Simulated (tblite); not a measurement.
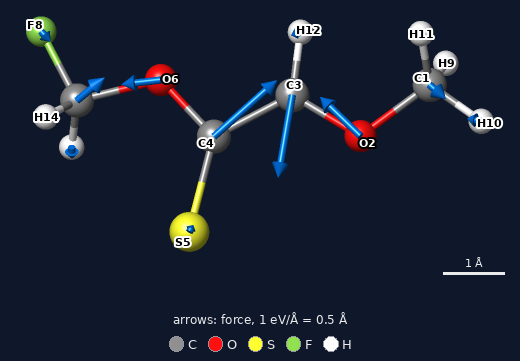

Starting geometry of C4H6FO2S (multiplicity 2) with the computed forces as blue arrows. The picture is a ball-and-stick view, seen at a tilt.

All numbers below come from GFN2-xTB geometry optimisation, gas phase in tblite. 

Is this structure relaxed? If not, where do the atoms go?

It isn't relaxed: the largest force vector, on a C atom, is 2.82 eV/Å. The final displacements have little in common with the starting forces (cosine between the two patterns 0.22). The energy falls by 0.344 eV in 36 geometry steps. The largest move after the best rigid fit is that of an H atom, 0.26 Å. Largest moves by element: H 0.26 Å, C 0.24 Å, F 0.24 Å, S 0.22 Å, O 0.17 Å. Near-neighbour distances that change, for instance: C–C 1.464 → 1.377 Å, C–O 1.383 → 1.330 Å, C–O 1.438 → 1.395 Å, C–S 1.660 → 1.683 Å. Among the angles between lasting bonds that change: C–C–O 106.2° → 114.8°, C–C–S 129.1° → 123.1°, C–O–C 112.0° → 116.8°. The run took 0.23 s on 1 thread of Arm Neoverse V1 (shared host).
